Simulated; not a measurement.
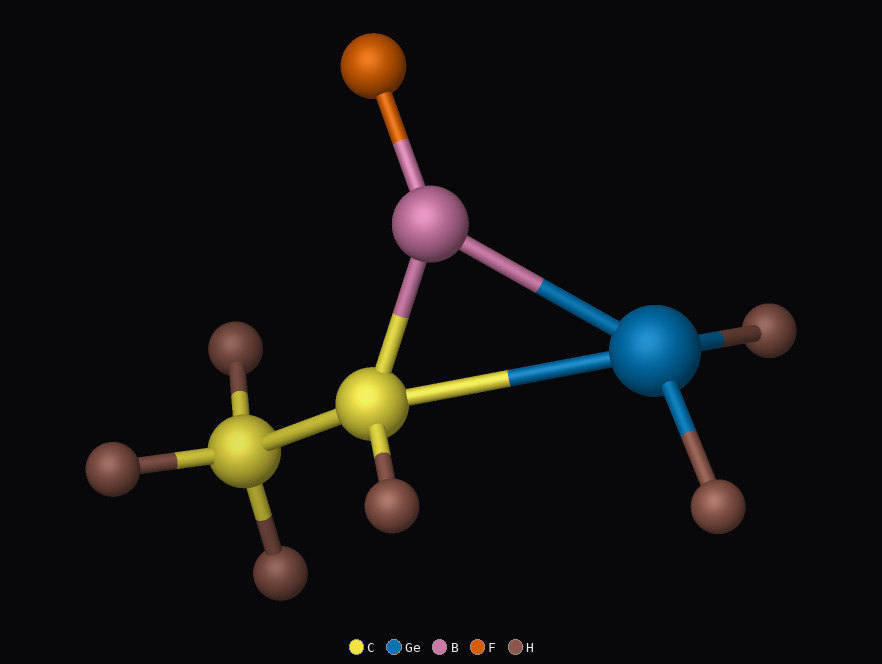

Starting geometry of the run.

Input:

```yaml
crystal:
  periodic: [false, false, false]
  atoms:
    - {symbol: C, position_ang: [-1.346385, -0.476791, 0.677798]}
    - {symbol: C, position_ang: [-0.136705, 0.358138, 0.350562]}
    - {symbol: Ge, position_ang: [1.789457, 0.046706, -0.669670]}
    - {symbol: B, position_ang: [0.111388, 1.070830, -0.930272]}
    - {symbol: F, position_ang: [-0.645670, 1.367456, -1.970694]}
    - {symbol: H, position_ang: [-1.844015, -0.833153, -0.225868]}
    - {symbol: H, position_ang: [-1.085491, -1.346203, 1.286041]}
    - {symbol: H, position_ang: [-2.077200, 0.111065, 1.243138]}
    - {symbol: H, position_ang: [0.434246, 0.686716, 1.220341]}
    - {symbol: H, position_ang: [2.776576, 0.204037, 0.489643]}
    - {symbol: H, position_ang: [2.089199, -1.245902, -1.450520]}
basis:
  gaussian: {orbitals: def2-SVP}
hamiltonian: {xc: {name: PBE}}
md: {timestep: 0.5 fs, n_steps: 30, ensemble: nvt_langevin, temperature: 500, initial_velocities: maxwell_boltzmann, friction: 0.01, seed: 923}
```

Command:

```sh
dft run in.yaml --threads 4 --pin off --events-out ev --progress --plain --max-ram 10444MiB
```

Result (its end):

```
mean field -62056.33917402 eV, -2280.5284013479 hartree, gradient 2.4e-5 eV, S^2 0.000000; 1 other end points of the search recorded, 0 dependent functions left out
the calculation of the forces begins
reference -62056.33921051 eV, -2280.5284026889 hartree; 32, 32 occupied and 86, 86 virtual orbitals, 1317 factors
md step    30: t =    15.00 fs  T =   221.0 K  F+E_penalty+E_count = -62056.33917402 eV  E_kin = 0.314234 eV  (30 SCF iters)
Total energy: -62056.33921051 eV, -2280.5284026889 hartree
Atom 0 at    -1.338747    -0.467270     0.566314 Å, force    -0.184970     0.651257     1.185643 eV/Å
Atom 1 at    -0.140780     0.448436     0.353533 Å, force     0.111729    -0.916661     0.767044 eV/Å
Atom 2 at     1.775376    -0.001417    -0.635441 Å, force     0.075420     0.544149    -0.702649 eV/Å
Atom 3 at     0.156112     1.176267    -0.916613 Å, force    -0.648414    -0.019758    -1.508464 eV/Å
Atom 4 at    -0.672755     1.429095    -2.011642 Å, force     1.265200    -0.269146     1.571510 eV/Å
Atom 5 at    -1.713631    -0.887960    -0.358800 Å, force    -0.164208    -0.356424    -0.767220 eV/Å
Atom 6 at    -1.083964    -1.299091     1.268427 Å, force    -0.140770     0.194547    -0.207188 eV/Å
Atom 7 at    -2.217179     0.089107     1.005476 Å, force     0.431436    -0.192961    -0.039871 eV/Å
Atom 8 at     0.530325     0.530223     1.264175 Å, force    -0.677114     0.316589    -0.592564 eV/Å
Atom 9 at     2.734829     0.071405     0.543839 Å, force     0.231268     0.159597     0.419280 eV/Å
Atom 10 at     2.229603    -1.265079    -1.418074 Å, force    -0.299576    -0.111190    -0.125523 eV/Å
Dipole moment:     0.053671    -0.240125     0.295754 e Å
```

The calculation finished and met its thresholds.

Cost: the run behind this (11 atoms in its input) took 16 s on 4 threads of AMD EPYC 9R45. The host was shared, and the program was a development build.
